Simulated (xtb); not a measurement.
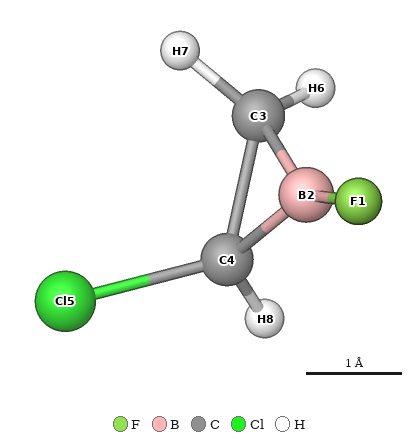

Figure 1. The structure (ball-and-stick view, seen at a tilt; atoms are numbered from 1 in the order of the input). Bond lengths as drawn: B–C 1.53 to 1.54 Å, B–F 1.30 Å, C–C 1.55 Å, C–Cl 1.78 Å and C–H 1.08 Å.

## Optimise calculation of C2H3BClF

C2H3BClF, SMILES FB1CC1Cl, computed with GFN2-xTB, ALPB solvent hexane (xtb 6.7.1 later snapshot).

The run did not end well. The geometry comes from this level: GFN2-xTB.

Input file (struc.xyz):
```
8

F     -1.79810    -0.75946     1.32091
B     -0.75274    -0.43808     0.60903
C      0.68277     0.07711     0.52447
C     -0.16779    -0.07103    -0.76416
Cl    -0.63772     1.42819    -1.59721
H      1.56466    -0.54603     0.56467
H      0.91343     1.08586     0.84179
H      0.19550    -0.77655    -1.49951
```

File xcontrol:
```
$scc
   maxiterations=12
   broydamp=1.5
$end
```

Command:
```bash
xtb struc.xyz -o vtight --gfn 2 --uhf 0 --cycles 30 --input xcontrol --alpb hexane > run.log 2> xtb.err
```

Log:
```
* xtb version 6.7.1
   ID    Z sym.   atoms
    1    9 F      1
    2    5 B      2
    3    6 C      3, 4
    4   17 Cl     5
    5    1 H      6-8

           -------------------------------------------------
          |                Calculation Setup                |
           -------------------------------------------------

          program call               : xtb struc.xyz -o vtight --gfn 2 --uhf 0 --cycles 30 --input xcontrol --alpb hexane
          coordinate file            : struc.xyz
          omp threads                :                     1

           -------------------------------------------------
          |                 G F N 2 - x T B                 |
           -------------------------------------------------

      * Hamiltonian:
        H0-scaling (s, p, d)           1.850000    2.230000    2.230000
        zeta-weighting                 0.500000
      * Dispersion:
        s8                             2.700000
        a1                             0.520000
        a2                             5.000000
        s9                             5.000000
      * Repulsion:
        kExp                           1.500000    1.000000
        rExp                           1.000000
      * Coulomb:
        alpha                          2.000000
        third order                    shell-resolved
        anisotropic                    true
        a3                             3.000000
        a5                             4.000000
        cn-shift                       1.200000
        cn-exp                         4.000000
        max-rad                        5.000000

      * Solvation model:               ALPB
        Solvent                        hexane
        Parameter file                 internal GFN2-xTB/ALPB
        Dielectric constant                1.8800E+00
        Reference state                gsolv [1 M gas/solution]
        Free energy shift                  4.8134E-03 Eh       3.0204E+00 kcal/mol
        Temperature                        2.9815E+02 K
        Density                            6.6000E-01 kg/L
        Solvent mass                       8.6180E+01 g/mol
        Interaction kernel             P16
        Born radius scaling (c1)           1.1040E+00
        Born radii integrator          GBOBC
        Born offset                        0.0000E+00 a0       0.0000E+00 AA
        H-bond correction              false
        Ion screening                  false
        Surface tension                    1.0000E-05 Eh       1.5569E+01 dyn/cm
        Grid points                               230 per atom

          ...................................................
          :                      SETUP                      :
          :.................................................:
          :  # basis functions                  29          :
          :  # atomic orbitals                  28          :
          :  # shells                           14          :
          :  # electrons                        28          :
          :  max. iterations                    12          :
          :  Hamiltonian                  GFN2-xTB          :
          :  restarted?                      false          :
          :  GBSA solvation                   true          :
          :  PC potential                    false          :
          :  electronic temp.          300.0000000     K    :
          :  accuracy                    1.0000000          :
          :  -> integral cutoff          0.2500000E+02      :
          :  -> integral neglect         0.1000000E-07      :
          :  -> SCF convergence          0.1000000E-05 Eh   :
          :  -> wf. convergence          0.1000000E-03 e    :
          :  Broyden damping             1.5000000          :
          :  net charge                          0          :
          :  unpaired electrons                  0          :
          ...................................................

 iter      E             dE          RMSdq      gap      omega  full diag
   1    -16.2562094 -0.162562E+02  0.820E+00    4.61       0.0  T
   2    -12.1748166  0.408139E+01  0.234E+01    0.47       1.0  T
   3    -16.2019200 -0.402710E+01  0.712E+00    4.57       1.0  T
   4    -16.3884313 -0.186511E+00  0.398E+00    3.78       1.0  T
   5    -16.3927125 -0.428121E-02  0.285E+00    4.19       1.0  T
   6    -16.3952219 -0.250940E-02  0.269E+00    4.17       1.0  T
   7    -16.4194325 -0.242106E-01  0.193E+00    3.90       1.0  T
   8    -16.4313040 -0.118715E-01  0.350E-01    3.41       1.0  T
   9    -16.4314260 -0.121961E-03  0.202E-01    3.39       1.0  T
  10    -16.4316945 -0.268532E-03  0.386E-01    3.50       1.0  T
  11    -16.4317439 -0.493894E-04  0.625E-02    3.47       1.0  T
  12    -16.4317454 -0.146622E-05  0.341E-02    3.46       1.0  T

   *** convergence criteria cannot be satisfied within 12 iterations ***

         #    Occupation            Energy/Eh            Energy/eV
      -------------------------------------------------------------
         1        2.0000           -1.0555179             -28.7221
       ...           ...                  ...                  ...
         8        2.0000           -0.5307102             -14.4414
         9        2.0000           -0.5199656             -14.1490
        10        2.0000           -0.4734428             -12.8830
        11        2.0000           -0.4713037             -12.8248
        12        2.0000           -0.4348710             -11.8334
        13        2.0000           -0.4137172             -11.2578
        14        2.0000           -0.3939640             -10.7203 (HOMO)
        15                         -0.2668343              -7.2609 (LUMO)
        16                         -0.1428846              -3.8881
        17                         -0.0503806              -1.3709
        18                          0.0170098               0.4629
        19                          0.0218912               0.5957
       ...                                ...                  ...
        28                          0.7929231              21.5765
      -------------------------------------------------------------
                  HL-Gap            0.1271296 Eh            3.4594 eV
             Fermi-level           -0.3303991 Eh           -8.9906 eV

 SCC (total)                   0 d,  0 h,  0 min,  0.006 sec
 SCC setup                      ...        0 min,  0.000 sec (  4.233%)
 Dispersion                     ...        0 min,  0.000 sec (  0.764%)
 classical contributions        ...        0 min,  0.000 sec (  0.147%)
 integral evaluation            ...        0 min,  0.001 sec ( 14.064%)
 iterations                     ...        0 min,  0.003 sec ( 51.541%)
 molecular gradient             ...        0 min,  0.002 sec ( 27.279%)
 printout                       ...        0 min,  0.000 sec (  1.719%)

########################################################################
[ERROR] Program stopped due to fatal error
-3- Single point calculation terminated
-2- xtb_calculator_singlepoint: Electronic structure method terminated
-1- scf: Self consistent charge iterator did not converge
########################################################################
```

Standard error:
```
ERROR STOP
Error termination. Backtrace:
abnormal termination of xtb
```

What the run reported:

```tsv
quantity	value
outcome	not converged
electrons treated	28
basis functions	29
HOMO	−10.72 eV
LUMO	−7.26 eV
hardware	1 thread of Arm Neoverse N1, 54 GiB of memory available, shared host
peak memory	0.079 GiB
```

What went wrong:

Some settings of this run were drawn to be unusual or wrong (broyden_damping set to 1.5; max_iter set to 12; opt_cycles set to 30). The run did not converge. Its last values are not results.

Run time: the xtb run behind this (8 atoms in its input) lasted 0.04 s of wall time on one thread of Arm Neoverse N1. The machine was shared, so the time is rough.
